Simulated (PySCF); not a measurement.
# Run report: C$_{4}$H$_{9}$SSi (charge +1), NMR shielding calculation

System: C$_{4}$H$_{9}$SSi, charge +1.
Method: GIAO BHandHLYP/pcSseg-1 NMR shielding, non-relativistic, gas phase (PySCF 2.14.0).

The geometry comes from this level: GFN2-xTB. Figures and captions count atoms from 1; the log counts them from 0 in places.

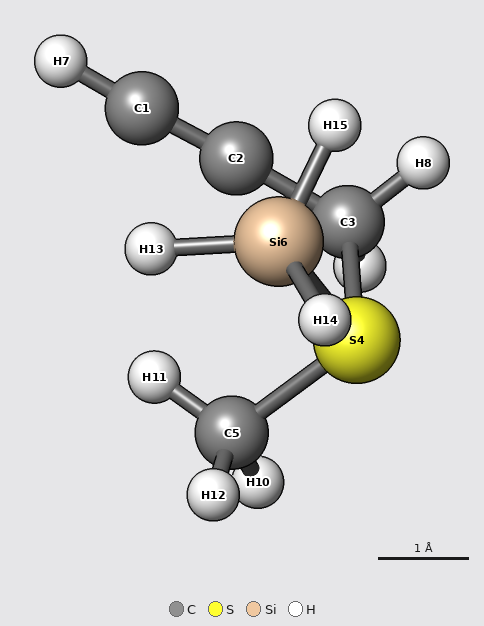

The structure (ball-and-stick view, seen at an oblique angle; atoms are numbered from 1 in the order of the input). Bond lengths as drawn: C–C 1.20 to 1.44 Å, C–H 1.05 to 1.09 Å, C–S 1.81 to 1.85 Å, H–Si 1.45 to 1.46 Å and S–Si 2.32 Å.

Input:
```
{"job": {"kind": "nmr", "xc": "BHandHLYP", "basis": "pcSseg-1", "grid": 1, "pop": false}, "charge": 1, "multiplicity": 1}
C      2.233304    -0.330354     0.935254
C      1.633184    -0.237569    -0.098324
C      0.886141    -0.096225    -1.317730
S     -0.920570     0.121901    -1.007267
C     -0.892434     1.655737    -0.041269
Si    -1.279539    -1.459617     0.645169
H      2.805557    -0.421717     1.811733
H      0.974528    -0.984447    -1.945075
H      1.212668     0.778021    -1.883807
H     -0.700211     2.481018    -0.721469
H     -0.117824     1.600615     0.718260
H     -1.870581     1.783987     0.411625
H     -0.777012    -0.759681     1.819777
H     -2.725403    -1.573651     0.520168
H     -0.466220    -2.550028     0.131043
```

The first line tells a small driver script what to run in PySCF; the rest is the geometry in Å.

Command:
```bash
OMP_NUM_THREADS=1 python <driver script> task.json out
```

Log:
```
final grid: 55696 points
cycle   1  E = -844.9779532327  dE =  8.901e-01  |g| = 4.067e-01  |ddm| = 3.498e+00
cycle   2  E = -844.9988352372  dE = -2.088e-02  |g| = 3.476e-01  |ddm| = 9.002e-01
cycle   3  E = -845.0271489883  dE = -2.831e-02  |g| = 1.162e-01  |ddm| = 3.740e-01
cycle   4  E = -845.0301700217  dE = -3.021e-03  |g| = 4.373e-02  |ddm| = 1.085e-01
cycle   5  E = -845.0306228924  dE = -4.529e-04  |g| = 6.046e-03  |ddm| = 3.890e-02
cycle   6  E = -845.0306321761  dE = -9.284e-06  |g| = 1.616e-03  |ddm| = 9.921e-03
cycle   7  E = -845.0306328378  dE = -6.617e-07  |g| = 2.883e-04  |ddm| = 2.417e-03
cycle   8  E = -845.0306328655  dE = -2.769e-08  |g| = 1.320e-04  |ddm| = 5.227e-04
cycle   9  E = -845.0306328706  dE = -5.162e-09  |g| = 2.657e-05  |ddm| = 1.767e-04
cycle  10  E = -845.0306328710  dE = -3.213e-10  |g| = 8.342e-06  |ddm| = 5.485e-05
converged SCF energy = -845.0306328710

GIAO shielding tensors (ppm)
atom      isotropic    diamagn.    paramagn.     s11        s22        s33       span
  0 C       91.470     258.462    -166.992     12.862     21.924    239.624    226.762
  1 C      115.245     268.316    -153.071     21.056     28.720    295.959    274.902
  2 C      154.292     250.893     -96.601    138.187    146.560    178.128     39.941
  3 S      532.924    1059.066    -526.141    440.620    507.831    650.323    209.703
  4 C      163.272     253.187     -89.915    148.497    152.028    189.290     40.793
  5 Si     373.007     878.121    -505.114    334.480    368.312    416.229     81.750
  6 H       28.919      33.122      -4.204     23.590     24.157     39.009     15.420
  7 H       27.969      28.206      -0.237     22.088     26.085     35.734     13.646
  8 H       27.867      28.295      -0.427     22.048     26.137     35.418     13.369
  9 H       28.910      29.160      -0.249     23.589     25.354     37.788     14.198
 10 H       28.722      31.842      -3.120     23.317     28.665     34.182     10.865
 11 H       29.181      29.637      -0.456     23.927     26.159     37.455     13.528
 12 H       27.032      30.106      -3.074     23.542     26.733     30.821      7.279
 13 H       26.850      28.243      -1.392     22.827     24.836     32.888     10.060
 14 H       26.902      28.949      -2.047     22.933     25.583     32.189      9.256
```

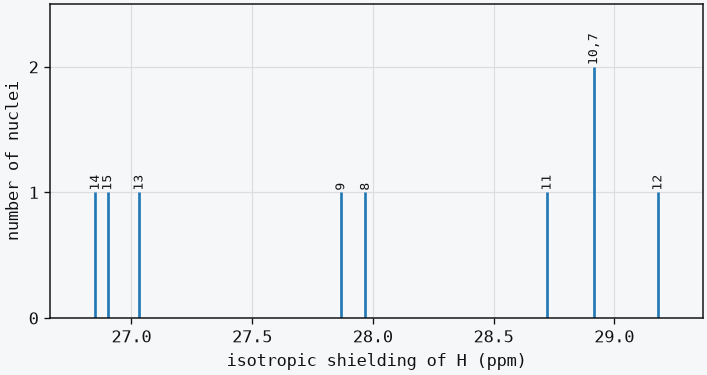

Isotropic shieldings of the hydrogen nuclei in this fixed geometry, labelled by atom number; shielding grows to the right, so chemical shift grows to the left. The least shielded is H14 (26.9 ppm), the most shielded H12 (29.2 ppm).

Summary:

```json
{"quantity": "outcome", "value": "converged"}
{"quantity": "total energy", "value": "−845.030633 hartree"}
{"quantity": "HOMO", "value": "−13.56 eV"}
{"quantity": "LUMO", "value": "−4.48 eV"}
{"quantity": "isotropic shielding, C", "value": "91.5 to 163.3 ppm"}
{"quantity": "isotropic shielding, S", "value": "532.9 ppm"}
{"quantity": "isotropic shielding, Si", "value": "373.0 ppm"}
{"quantity": "isotropic shielding, H", "value": "26.9 to 29.2 ppm"}
{"quantity": "hardware", "value": "1 CPU thread, shared host"}
{"quantity": "wall time", "value": "11 s"}
{"quantity": "peak memory", "value": "0.71 GiB"}
```

Hardware used: one thread of Arm Neoverse V2. The machine was shared with other jobs.
